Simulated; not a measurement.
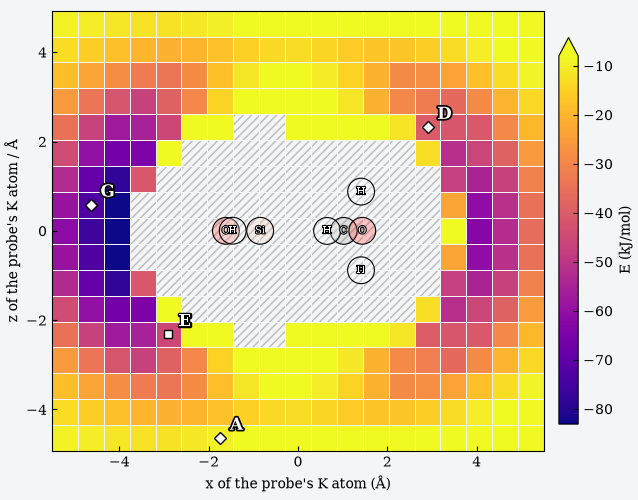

CH₄O₂Si (SMILES O=[SiH]CO) with the probe K+. The probe is moved over the plane through the molecule's long axis and the normal of its main plane. The first coordinate is: x of the probe's K atom; the second: z of the probe's K atom. Nothing is relaxed (molecule and probe rigid). The scan uses a 19 × 17 grid. At 80 points there is no value (left out of the scan, as a rule where atoms come close). Points are written as (first, second). All energies are given in kJ/mol relative to molecule and probe far apart, each relaxed in its own basis (no counterpoise correction). Energies and slopes of some neighbouring points disagree (a jump in structure or state, or too coarse a mesh). These are results of RKS PBE0-D4/def2-SVP, not measurements.

Drawn: one coloured cell a grid point, labelled circles for the molecule's atoms, projected on the plane, one colour for all values above the top of the scale, hatched blanks where no value was computed, lettered points.

Question: Is A the lowest point of the computed grid?

Answer: No. A lies 73 kJ/mol above the lowest grid point, which is at (−4.06 Å, 0.00 Å) [nearest 1 O at 2.52 Å].

Question: Rank the lettered points by energy, lowest first.

Answer: G (−73 kJ/mol), E (−46 kJ/mol), D (−40 kJ/mol), A (−10 kJ/mol).

Timing: the run behind this (9 atoms in its input) took 23 min on one thread of Arm Neoverse V2. The command was `dft run input.yaml --threads 1 --pin off --max-ram 2560MiB --backend cpu --events-out ev --progress --plain --runs-dir out`. The host was shared, and the program was a development build.
